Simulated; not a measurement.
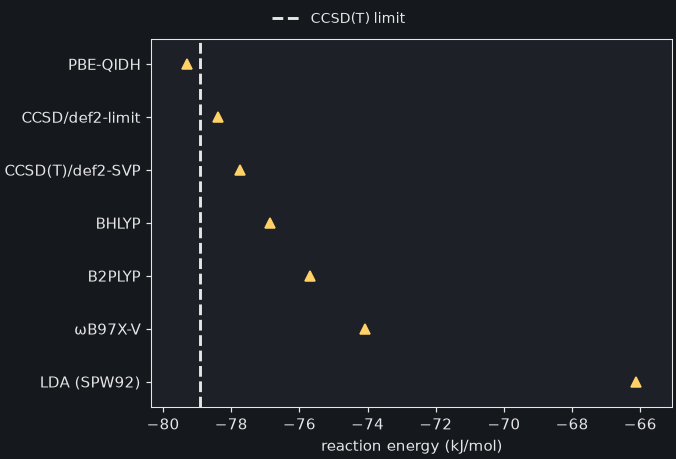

Electronic reaction energy of CH₈GeInN ([CH3][In]([NH2])[GeH3]) + H₂Te ([TeH2]) → CH₆InNTe ([CH3][In]([NH2])[TeH]) + GeH₄ ([GeH4]) (SMILES in brackets) at several levels (functionals in def2-TZVPP unless a basis is named), isolated molecules at PBE0-D4 triple-zeta geometries, minima by their frequencies, no zero-point or thermal terms. The line is frozen-core CCSD(T) at the basis limit (MP2 extrapolated from triple and quadruple zeta, plus CCSD(T) less MP2 in a smaller set). PBE-QIDH and B2PLYP hold a correlation term that converges slowly with the basis, so part of the distance to the limit is basis error. No dispersion term is added to PBE-QIDH, BHLYP and B2PLYP. The distance of CCSD(T)/def2-SVP to the limit includes basis error. Core potentials past Kr. The limit lies 5.6 kJ/mol from CCSD(T)/def2-TZVPP, so the line itself is uncertain by a part of that.

### What do zero-point energy and temperature add?

Zero-point change 5.5 kJ/mol; at 298.15 K and 1 bar the CCSD(T) limit plus thermal terms gives an enthalpy of reaction of −75.2 and a free energy of −66.3 kJ/mol (harmonic PBE0-D4 modes, ideal gas).

### What range do the values span, the line included?

From −79.3 kJ/mol (PBE-QIDH) to −66.1 kJ/mol (LDA (SPW92)).

Note: no scalar relativity up to krypton; outer-core shells are correlated without core-valence functions, which makes the correlated values less sure; spin-orbit coupling is left out, and with In and Te it can shift these values.
